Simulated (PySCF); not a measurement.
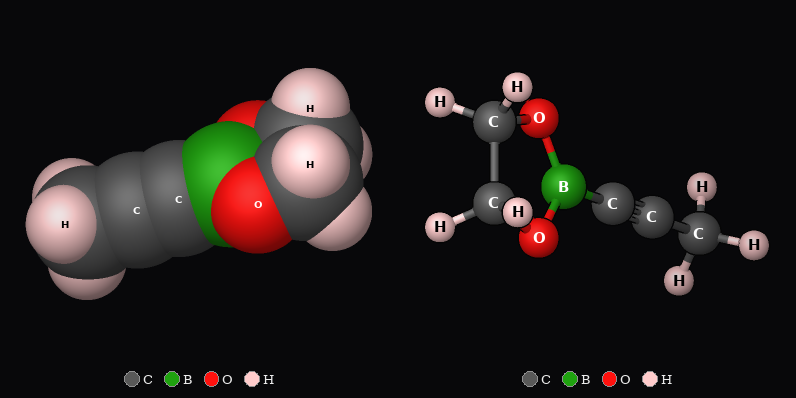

Two views of one molecule.

The geometry was computed by an optimisation with GFN2-xTB. No frequency run is at hand to confirm it as a minimum.

Identify the structure.

It has 15 atoms: 5 carbon, 7 hydrogen, 1 boron and 2 oxygen (C₅H₇BO₂). Its SMILES string is `CC#CB1OCCO1`. Independent rings (smallest set): 1 of 5 members. Among its groups: alkyne. Coordination: 3 C tetrahedral; 2 C linear; 1 B trigonal planar; 2 O bent.

More results for the same structure follow; atom numbers are the same in all pictures, views and colours differ.

Shape

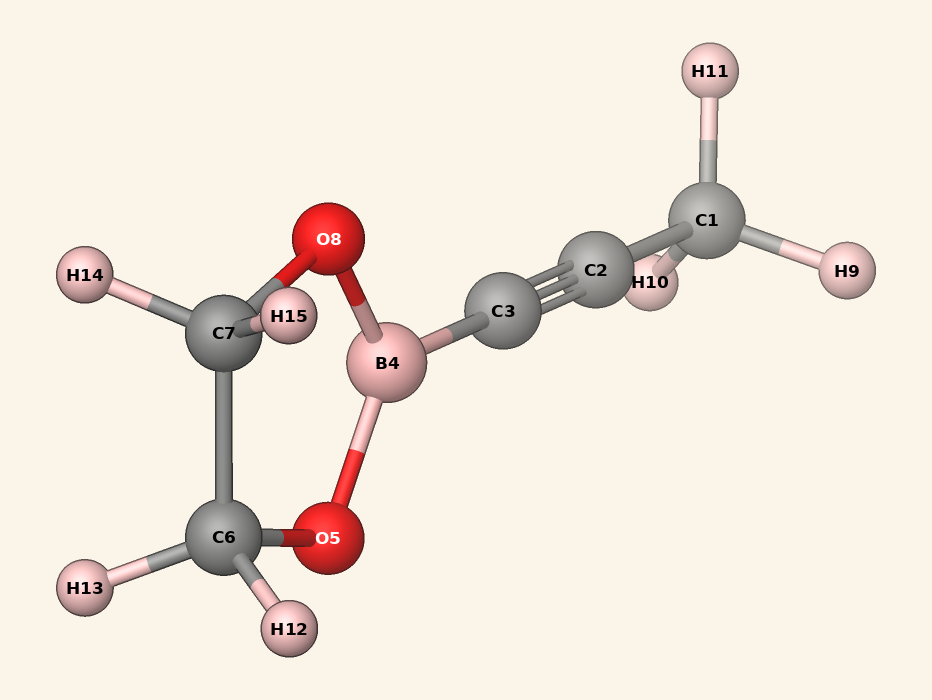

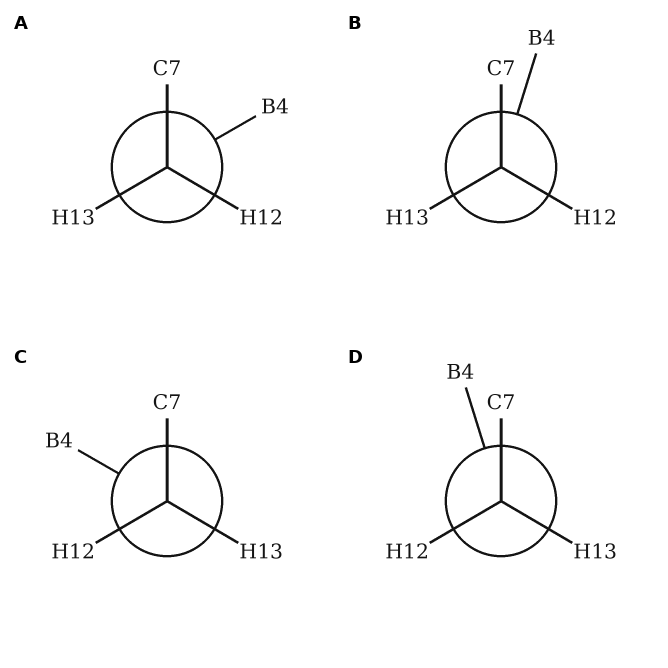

Atoms fade into the background with distance from the viewer. Bonds that would overlap in a projection are set slightly apart. No frequency run is at hand to confirm it as a minimum.

> Which Newman projection shows the view along C6–O5, with C6 in front?

B. The torsion angle C7–C6–O5–B4 is 0°, synperiplanar (eclipsed).

Spin–spin coupling

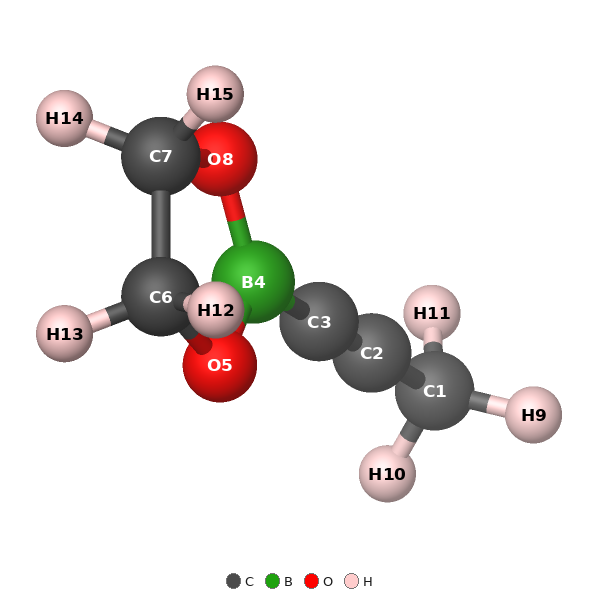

No frequency run is at hand to confirm it as a minimum. Properties computed with B3LYP/pcJ-1 indirect spin-spin coupling, non-relativistic, gas phase (PySCF 2.14.0). Isotopes: 11B, 13C, 1H, 17O.

Give the spin–spin coupling constants of these pairs, with the number of bonds between them: B4/O5, C2/B4, B4/C7, C1/B4, B4/H14.

```tsv
pair	bonds apart	J (Hz)
B4, O5	1	−5.3
C2, B4	2	27.3
B4, C7	2	1.7
C1, B4	3	2.1
B4, H14	3	2.0
```

Electronic properties

No frequency run is at hand to confirm it as a minimum. Method: B3LYP/pcJ-1, gas phase (PySCF 2.14.0).

> Give the HOMO energy (Kohn–Sham orbital) at this level.

−7.37 eV.

> Give the dipole moment at this level.

0.67 D.

> What is the HOMO–LUMO gap?

7.02 eV.

Quadrupole coupling

No frequency run is at hand to confirm it as a minimum. Electric field gradients from the ground-state density, B3LYP/pcJ-1 (PySCF 2.14.0), non-relativistic apart from any core potentials.

Give the largest field-gradient component, the quadrupole coupling constant and the asymmetry for 11B at B4 (Q = 40.59 mb), 17O at O5 (Q = −25.6 mb), 17O at O8 (Q = −25.6 mb), 2H at H9 (Q = 2.86 mb), 2H at H10 (Q = 2.86 mb).

```json
{"atom": "B4", "V_zz (a.u.)": "0.280", "e²qQ/h (MHz)": "2.67", "η": "0.48"}
{"atom": "O5", "V_zz (a.u.)": "1.563", "e²qQ/h (MHz)": "−9.40", "η": "0.18"}
{"atom": "O8", "V_zz (a.u.)": "1.563", "e²qQ/h (MHz)": "−9.40", "η": "0.18"}
{"atom": "H9", "V_zz (a.u.)": "0.299", "e²qQ/h (MHz)": "0.201", "η": "0.04"}
{"atom": "H10", "V_zz (a.u.)": "0.298", "e²qQ/h (MHz)": "0.201", "η": "0.04"}
```

The geometry is semi-empirical. Around B such bond lengths and angles can be off by a tenth of an ångström or more and by several degrees, and values that hang on the shape move with them.

Run time: the B3LYP/pcJ-1 indirect spin-spin coupling run behind this (15 atoms in its input) took 81 s of wall time on one thread of Arm Neoverse V1, with a peak memory of 1.1 GiB. The host was shared with other jobs, which can slow a run.
